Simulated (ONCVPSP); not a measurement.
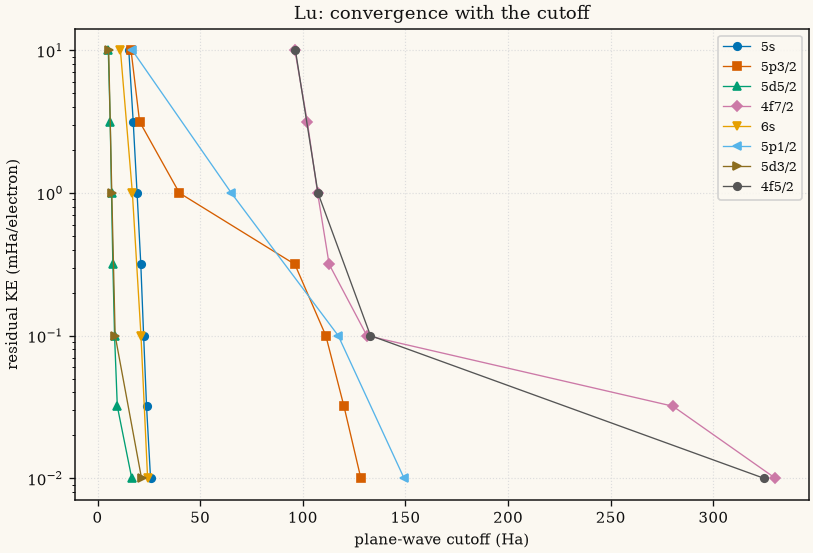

Residual kinetic energy of the pseudo-waves (the first of each channel, and further valence shells) beyond the plane-wave cutoff, as the generator prints it.

```yaml
element: Lu (Z = 71)
generator: ONCVPSP 4.0.1
type: optimised norm-conserving Vanderbilt (ONCV)
functional: LDA (Perdew-Wang 92)
relativity: fully relativistic
frozen_core: [Kr] 4d10
valence_charge: 25
reference_configuration: 4f14 5s2 5p6 5d1 6s2
partial_waves: 5s+6s: rc 1.70 bohr, ncon 4, nbas 8, qcut 7.3 1/bohr, 2 projectors; 5p: rc 1.30 bohr, ncon 4, nbas 8, qcut 6.3 1/bohr, 2 projectors, debl 3.6 Ha; 5d: rc 3.25 bohr, ncon 5, nbas 10, qcut 4.2 1/bohr, 2 projectors, debl 2.1 Ha; 4f: rc 1.05 bohr, ncon 4, nbas 9, qcut 15.3 1/bohr, 2 projectors, debl 2.7 Ha
local_potential: polynomial inside 0.85 bohr (lpopt 5, dvloc0 2 Ha)
core_correction: Teter function, fcfact 5.5, rcfact 1.4
```

Question: Which cutoffs does the potential need for its occupied states?

Answer: 107 Ha for 1 mHa and 133 Ha for 0.1 mHa per electron. The first is set by 4f5/2.

Question: Read the cutoffs for an error of 1 mHa per electron.

Answer: 4f5/2: 107 Ha; 4f7/2: 107 Ha; 5p1/2: 65 Ha; 5p3/2: 40 Ha; 5s: 19 Ha; 6s: 17 Ha; 5d3/2: 7.0 Ha; 5d5/2: 6.8 Ha.

The potential isn't sound: its ghost test gives GHOST(-) flagged for s at -208.1 eV; GHOST(+) flagged for p3/2 at 156.9 eV, d5/2 at 142.0 eV, p1/2 at 206.9 eV, d3/2 at 154.1 eV.

The ONCVPSP run behind this took 9.8 s (wall time) on one thread (processor not recorded).
